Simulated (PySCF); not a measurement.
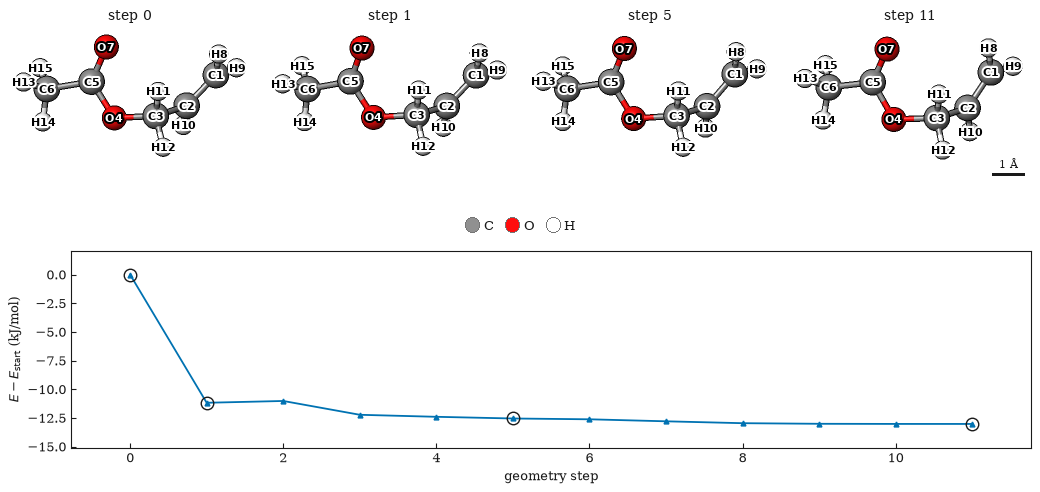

Frames of a relaxation of C₅H₈O₂, marked on the history of the run. A ball-and-stick model, seen at a tilt.

The start comes from GFN2-xTB. Its atoms were then displaced at random by about 0.01 Å.

All numbers below come from PBE0-D3(BJ)/def2-SVP geometry optimisation, gas phase (PySCF). 

> Describe the path.

After 11 geometry steps the energy has fallen by 13.0 kJ/mol. The atom that moves furthest after the best rigid fit is H8 (0.40 Å). By element the largest moves are H 0.40 Å, O 0.20 Å, C 0.20 Å. Some distances before and after: C3–O4 1.381 → 1.431 Å, C2–H10 1.069 → 1.097 Å, C1–H8 1.069 → 1.094 Å, C5–O7 1.217 → 1.202 Å. Bond angles that change, for instance: C3–O4–C5 118.9° → 116.3°, H8–C1–H9 115.0° → 117.3°, O4–C3–H12 106.9° → 104.8°. From step 0 to 1: O7 moves most (0.30 Å), energy −11.2 kJ/mol. From step 1 to 5: O7 moves most (0.12 Å), energy −1.37 kJ/mol. From step 5 to 11: H8 moves most (0.29 Å), energy −0.48 kJ/mol.

Run time: the PBE0-D3(BJ)/def2-SVP geometry optimisation behind this (15 atoms in its input) needed 1.9 min on one thread of Intel Xeon Platinum 8488C, with a peak memory of 0.54 GiB. The host was shared with other jobs, which can slow a run.
